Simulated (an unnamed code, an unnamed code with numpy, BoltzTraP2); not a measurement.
## Ba2TeS (invented, alpha-NaFeO2 type): |S| of electrons against n = N_ionised, fitted and tested on a withheld row

System: Ba2TeS (invented, alpha-NaFeO2 type), 1 S, 1 Te and 2 Ba in the cell, space group R-3m. Cell as run: a = 8.076, b = 8.076, c = 8.076 Å, angles 33.3, 33.3, 33.3°, 4 atoms. From the study “What limits the mobility in Ba2TeS (invented, alpha-NaFeO2 type)”.

Method: DFT LDA, scalar-relativistic, plane waves, PAW (unnamed code). Settings shared by all rows: cutoff 420 eV. The relaxation-time mobilities include in-scattering, computed again from the inputs after a first pass without it. The continuum model cannot tell whether a carrier traps itself on a few atoms, as holes do in many halides and oxides. Two models stand side by side: the polaron model dresses the carrier and counts polar modes alone, while the relaxation-time model keeps the bare mass and adds acoustic and impurity scattering, so their mobilities need not agree. Hellwarth's formula also reads low where kT is well under the phonon energy, by about 3kT/2ħω. These are closed-form models on parabolic, isotropic bands, good for trends.

Parabolic valleys; elastic rates added, polar scattering with in-scattering (Rode's ladder).

Results; the value marked ? is withheld:

| n = N_ionised (cm⁻³) | \|S\| of electrons (μV/K) |
| --- | --- |
| 1.000e15 | 1077 |
| 1.000e16 | 879 |
| 1.000e17 | ? |
| 1.000e18 | 491 |
| 1.000e19 | 304 |
| 1.000e20 | 133 |

**Question.** Fit the rows given and predict the |S| of electrons at n = N_ionised = 1.000e17 cm⁻³.

**Law.** For a non-degenerate semiconductor the Seebeck coefficient moves by (k/e) ln 10 = 198 μV/K for each decade of carriers, a straight line in log10 n. Only rows with |S| over 200 μV/K (a picked bound, near the onset of degeneracy) and past any maximum of |S| are used. In symbols, S = c0 + c1 log10 n, with |S| of electrons in μV/K.

**Fit.** Least squares on 4 rows: the means are 17 for log10 n and 687.75 for the value; the sums about the means are Sxx = 10 and Sxy = -1934. So c1 = Sxy/Sxx = -193.4 and c0 = 687.75 − c1 × 17 = 3975.55.

| n = N_ionised (cm⁻³) | log10 n | computed | fit | computed − fit |
| --- | --- | --- | --- | --- |
| 1.000e15 | 15 | 1077 | 1074.6 | 2.4 |
| 1.000e16 | 16 | 879 | 881.2 | -2.2 |
| 1.000e18 | 18 | 491 | 494.3 | -3.3 |
| 1.000e19 | 19 | 304 | 301.0 | 3.0 |

The slope is -193 μV/K a decade, 97 % of the non-degenerate 198.

**Prediction.** At n = N_ionised = 1.000e17 cm⁻³, log10 n = 17, so the law predicts 687.8 μV/K. The computed value is 683 μV/K, 4.8 below the prediction (0.7 % of it). The row lies between fitted rows, so this is an interpolation. The miss is 1.7 times the rms residual of the fit, 2.8.

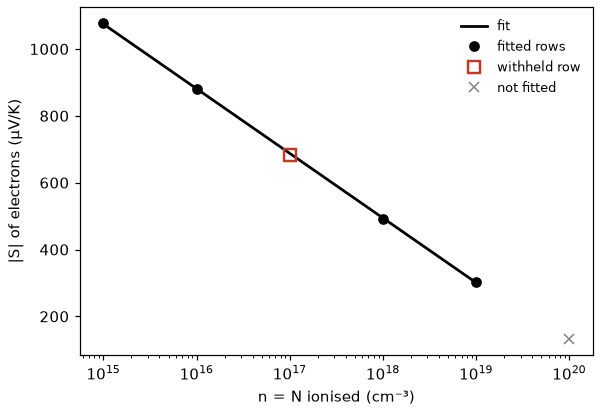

The rows, the fitted law and the withheld row.

Measured cost of this study's runs, whether or not they are used above (LDA, Ba2TeS, 4 atoms), all on 2 threads of Arm Neoverse V1, shared host:

| program | run | k-mesh | cutoff | dense mesh | runs | wall time |
| --- | --- | --- | --- | --- | --- | --- |
| unnamed code | SCF | 6×6×6 | 420 eV | – | 1 | 4.3 s |
| unnamed code | cell relaxation | 6×6×6 | 420 eV | – | 1 | 24 s |
| unnamed code | cell relaxation | 9×9×9 | 420 eV | – | 2 | 45 to 47 s each |
| unnamed code | SCF, dense-mesh levels and bands, from a saved state | 9×9×9 | 420 eV | 18×18×18 | 1 | 63 s |
| unnamed code | SCF and states at listed k-points, from a saved state | 9×9×9 | 420 eV | – | 3 | 13 to 26 s each |
| BoltzTraP2 | BoltzTraP2 interpolation and integration | – | – | 18×18×18 | 1 | 9.3 s |
| unnamed code | relaxation of atoms and states at listed k-points | 6×6×6 | 420 eV | – | 6 | 17 to 29 s each |
| unnamed code | DFPT phonons | 9×9×9 | 420 eV | – | 1 | 13 min |

[Hosts, paths, dates, database ids (printed as entryN), source tags and the programs' standing remarks are cut or masked in the printed files.]
